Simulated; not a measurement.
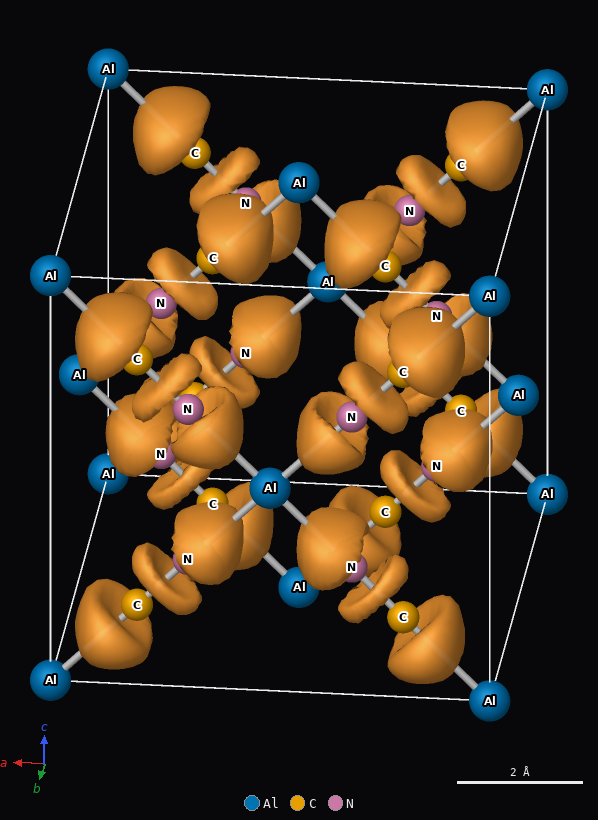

Figure. AlC2N2. Isosurface of the ELF at 0.8 (orange), seen at an oblique angle. Core shells and regions of very low density are left out. Sticks mark near contacts.

Space group Cmmm; a structure generated by program, which may or may not match a known phase.

Level of theory: DFT PBE, scalar-relativistic, plane waves, PAW.

### What do the ELF domains correspond to?

The ELF exceeds this value in eight regions between bonded C–N atoms, eight lobes of the valence shell of C pointing towards Al (polar bonds) and eight lobes of the valence shell of N pointing towards Al, counted in one cell of 20 atoms. Regions shared between cells count once.

Values along some short contacts:
C–N (1.18 Å): the ELF peaks at about 0.85 between the atoms. Al–N (1.87 Å): the ELF peaks at about 0.95 in the valence shell of N, 0.7 Å from its nucleus, and is about 0.90 at the midpoint.

Time and hardware: the PBE cell relaxation behind this (10 atoms in its input) took 4.3 min of wall time on one thread of Intel Xeon 6975P-C (Granite Rapids), with a peak memory of 0.72 GiB. The host was shared, so the time is rough. The program was a development build.
